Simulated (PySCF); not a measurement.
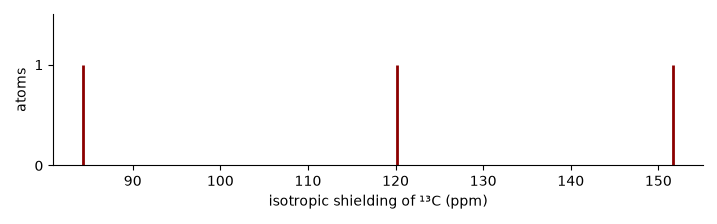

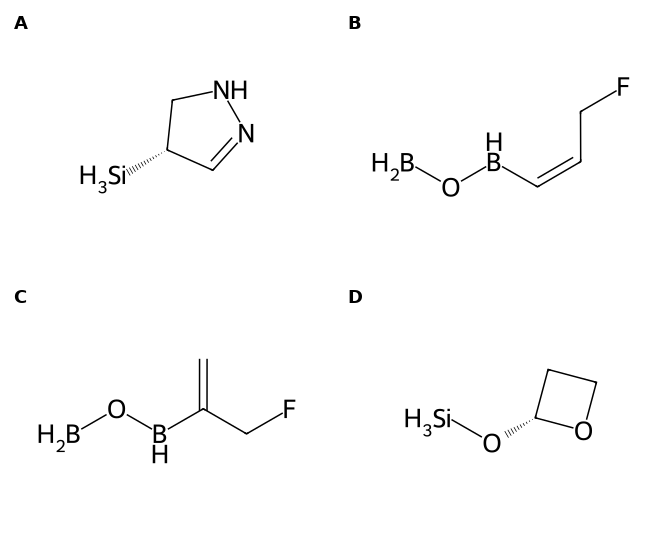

The sticks are computed shieldings of one of the molecules, for one fixed geometry (GFN2-xTB) with near-equal lines merged to their mean. Low shielding means a high chemical shift. Method: GIAO PBE0/pcSseg-1 NMR shielding, non-relativistic, gas phase (PySCF 2.14.0).

Question: Match the spectrum to a structure.

Answer: D, `[SiH3]O[C@@H]1CCO1`. Its 3 C atoms give lines at 84.3, 120.1, 151.7 ppm.

The geometry is semi-empirical. Around B, Si such bond lengths and angles can be off by a tenth of an ångström or more and by several degrees, and values that hang on the shape move with them.

Time and hardware: 4 timed runs behind this (PBE0/pcSseg-1 NMR shielding; inputs of 14 atoms) took 25 to 35 s of wall time each, on one thread of Arm Neoverse N1. The hosts were shared, so the times are rough.
